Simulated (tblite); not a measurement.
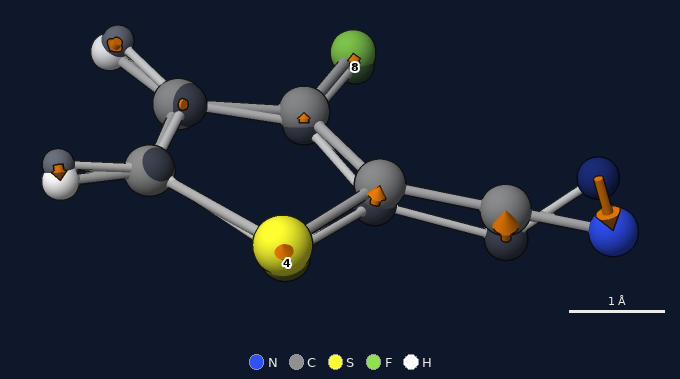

This is a relaxation of C₅H₂FNS (charge −1, multiplicity 2). The starting structure is drawn faded, the final one solid; orange arrows show the displacements, at their true length. The two geometries are superimposed by the best rigid fit.

Style: ball-and-stick. Shown from a free direction.

All numbers below come from GFN2-xTB geometry optimisation, gas phase (tblite 0.8.0). 

**Which element moves most?**

Nitrogen: up to 0.68 Å, against 0.45 Å for carbon.

**Describe the change and its energy.**

The energy falls by 2.272 eV in 47 geometry steps. The atom that moves furthest after the best rigid fit is the N atom (0.68 Å). By element the largest moves are N 0.68 Å, C 0.45 Å, S 0.21 Å, H 0.19 Å, F 0.13 Å. Among the contacts that change: C–N 1.321 → 1.169 Å, C–S 1.653 → 1.783 Å, C–C 1.472 → 1.362 Å, C–C 1.372 → 1.412 Å. Among the angles between lasting bonds that change: N–C–C 119.4° → 179.8°, S–C–H 129.9° → 118.9°, S–C–C 105.7° → 111.8°. Cost: 0.2 s on 1 thread of Arm Neoverse V2, on a shared host.
